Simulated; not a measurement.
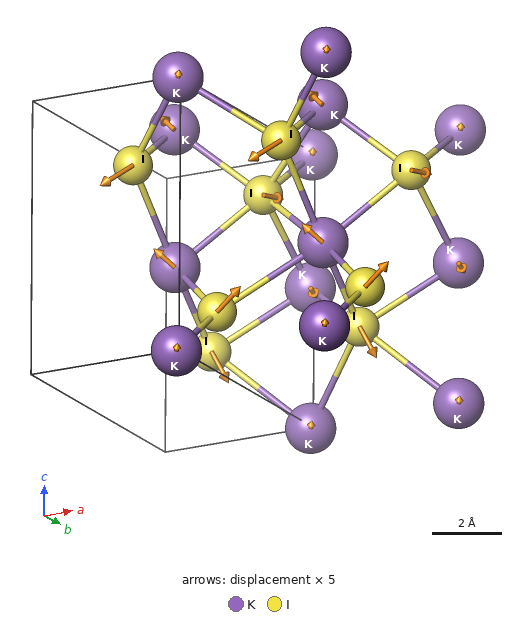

A relaxation of a crystal of KI (built on the NiAs type). The starting structure is drawn; orange arrows show the displacements (the part carried along by the change of the cell is left out), magnified 5 times.

The picture is a ball-and-stick view of the cell of the calculation, reduced to other axes, repeated 2 × 1 × 1 with one cell outlined, seen from a free direction. Lengths and directions refer to the drawn axes.

Case: shaken.

The calculation used DFT, PBEsol, plane waves, PAW. (plane-wave cutoff 420 eV; k-point mesh 4 × 4 × 2; occupations fermi dirac; smearing width 0.05 eV; no spin polarisation; cell and atoms relaxed; force threshold 0.01 eV/Å; at most 120 steps)

What happened in the run?

Answer. The atom that moves furthest relative to the cell is an I atom (0.26 Å along [−3 −2 −2]). Largest moves by element: I 0.26 Å, K 0.17 Å. Cell: a 4.855 → 4.843 Å (−0.2 %), b 8.394 → 8.379 Å (−0.2 %), c 8.400 → 8.504 Å (+1.2 %), α 89.3° → 90.0°, β 89.4° → 90.0°, γ 89.4° → 90.0°. Volume +0.8 %. Among the contacts that change: I–K 3.197 → 3.510 Å, I–K 3.810 → 3.512 Å, I–K 3.219 → 3.511 Å, I–K 3.767 → 3.512 Å. Bond angles that change, for instance: I–K–I 171.6° → 180.0°, I–K–I 84.7° → 92.8°, I–K–I 79.9° → 87.1°. The space group (tolerance 0.01 Å) goes from P1 (No. 1) to P6_3/mmc (No. 194). After 3 accepted moves (4 points after the start) the energy has fallen by 33.5 meV per atom. The largest force component goes from 0.44 to 0.00097 eV/Å. Pressure: 0.56 GPa at the start and 0.00 GPa at the end. At 1 point the geometry stayed and the basis and grid were re-selected for the new cell (energy shift of less than 0.05 meV per atom at most each time).

The PBEsol relaxation behind this (8 atoms in its input) needed 2.8 min on 2 threads of Arm Neoverse N1, with a peak memory of 0.81 GiB. Launch command: `dft run input.yaml --threads 2 --pin off --max-ram 2211MiB --backend cpu --events-out ev --progress --plain --runs-dir out`. The host was shared with other jobs. The program was a development build.
